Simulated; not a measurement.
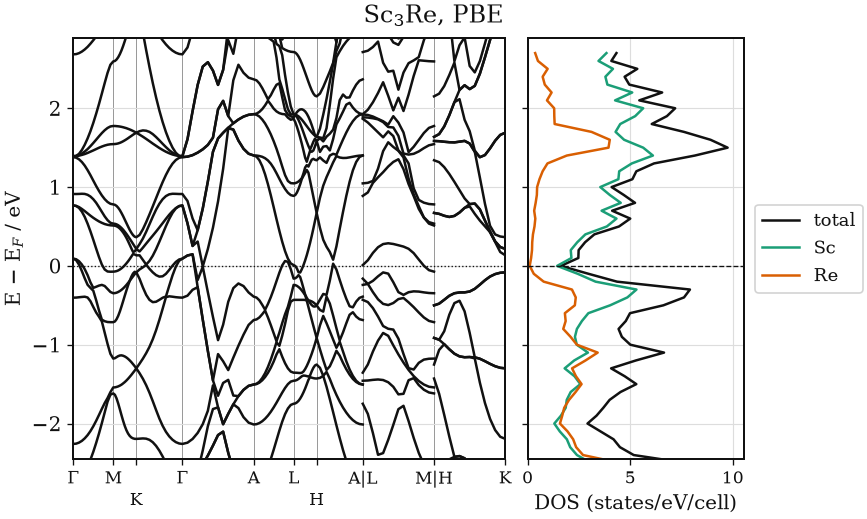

Band structure and density of states. Energies are counted from the Fermi level. The partial curves are projected on Löwdin-orthogonalised atomic shells.

> What lattice type does the k path imply?

A hexagonal (primitive) lattice: the path Γ–M–K–Γ–A–L–H–A|L–M|H–K runs through the special points of its Brillouin zone.

The input:

```
crystal:
  lattice:
    - [5.7818328082, 0.0, 0.0]
    - [-2.8909164041, 5.0072140924, 0.0]
    - [0.0, 0.0, 2.8041352221]
  atoms:
    - { symbol: Sc, position: [0.5, 0.0, 0.5] }
    - { symbol: Sc, position: [0.0, 0.5, 0.5] }
    - { symbol: Sc, position: [0.5, 0.5, 0.5] }
    - { symbol: Re, position: [0.0, 0.0, 0.5] }
basis:
  ecutwfc: 420
kpoints:
  mp_grid: { grid: [12, 12, 16] }
  band_path:
    path:
      - [[0.0, 0.0, 0.0], [0.5, 0.0, 0.0], [0.33333333, 0.33333333, 0.0], [0.0, 0.0, 0.0], [0.0, 0.0, 0.5], [0.5, 0.0, 0.5], [0.33333333, 0.33333333, 0.5], [0.0, 0.0, 0.5]]
      - [[0.5, 0.0, 0.5], [0.5, 0.0, 0.0]]
      - [[0.33333333, 0.33333333, 0.5], [0.33333333, 0.33333333, 0.0]]
    npoints: 14
hamiltonian:
  xc: pbe
scf:
  occupations: { method: gaussian, width: 0.1 }
  n_extra_bands: 10
output:
  forces: true
  stress: true
  eigenvalues: true
  populations: true
  dos: { projected: true, de: 0.02, nscf_kmesh: { grid: [15, 15, 20] } }
  bader: true
  write_density: true
  write_potential: true
  elf: true
  volumetric_format: npy
```

Command:
```bash
dft run input.yaml --threads 1 --pin off --max-ram 2560MiB --backend cpu --events-out ev --progress --plain --runs-dir out
```

> Is there a gap at the Fermi level?

A metal: bands cross the Fermi level along this path.

> What is the density of states at the Fermi level?

The density of states at the Fermi level isn't well fixed here: it changes fast, and within 0.3 eV it runs from 1.6 to 7.9 per eV and cell.

> By band count a gap could open at this filling. What closes it?

The last band that the electron count would fill rises to 0.15 eV above the Fermi level between Γ and A, leaving holes there, and the next band dips to 0.08 eV below it between L and H, holding electrons: an overlap of 0.23 eV.

The structure is an invented one, so it need not be a known or stable phase. Spin-orbit coupling is left out, which matters for Re.

Timing: the PBE single point behind this (4 atoms in its input) needed 75 s of wall time on one thread of Arm Neoverse V2, with a peak memory of 0.75 GiB. The host was shared, and the program was a development build.
